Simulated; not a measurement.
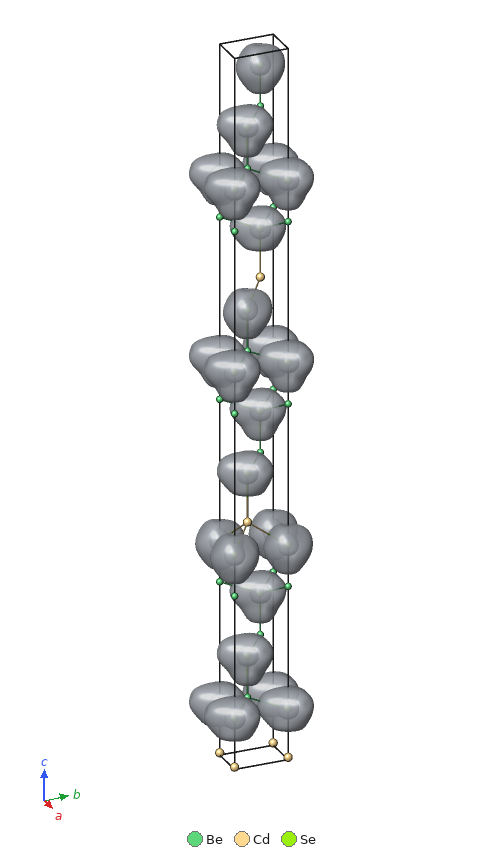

*Be₃CdSe₄. Isosurface of the ELF at 0.65 (grey), seen slightly off an axis. Core shells and regions of very low density are left out. Sticks mark near contacts.*

Space group R3m; a cell that goes back to a database of computed crystals (as listed there, or changed since), not necessarily the ambient phase; started from the Mn3CdTe4-160 prototype, which need not be the ambient phase.

Theory: DFT, r2SCAN+rVV10, plane waves, PAW.

**Identify the bonds, lone pairs and shells in this picture.**

The ELF exceeds this value in twelve regions wrapped around Se (the valence shell of each), counted in one cell of 24 atoms. Any copies at cell faces, edges or corners count once.

Values along some short contacts:
Be–Se (2.20 Å): the ELF peaks at about 0.90 between the atoms, as expected for a shared but strongly polarised pair. Cd–Se (2.56 Å): the ELF is about 0.40 at the midpoint.

The r2SCAN+rVV10 single point behind this (8 atoms in its input) took 47 s of wall time on 4 threads of Arm Neoverse V1, with a peak memory of 1.2 GiB. The host was shared, so the time is rough. The program was a development build.
